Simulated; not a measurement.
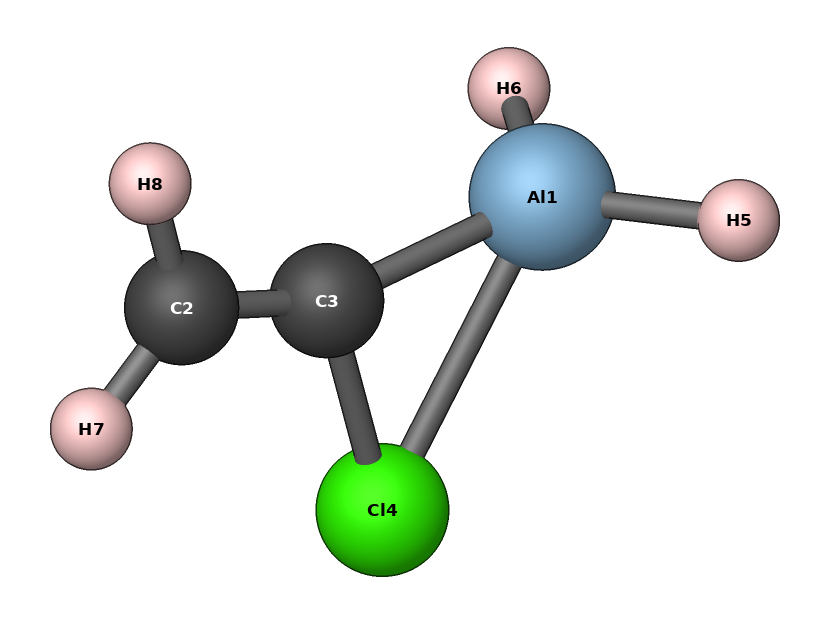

The questions are on Mulliken charges. The computed structure is the end point of a PBE-D4/def2-SVP optimisation. No frequency run is at hand to confirm it as a minimum. Properties computed with RKS PBE-D4/def2-SVP.

List the Mulliken charges.

```
atom  value (e)
 Al1       0.51
  C2      −0.07
  C3      −0.17
 Cl4      −0.11
  H5      −0.14
  H6      −0.14
  H7       0.06
  H8       0.07
```

Mulliken values depend strongly on the basis set and can even reverse the polarity of a bond.

Time and hardware: the run behind this (8 atoms in its input) needed 46 s on 2 threads of Arm Neoverse V1. The host was shared, so the time is rough. The program was a development build.
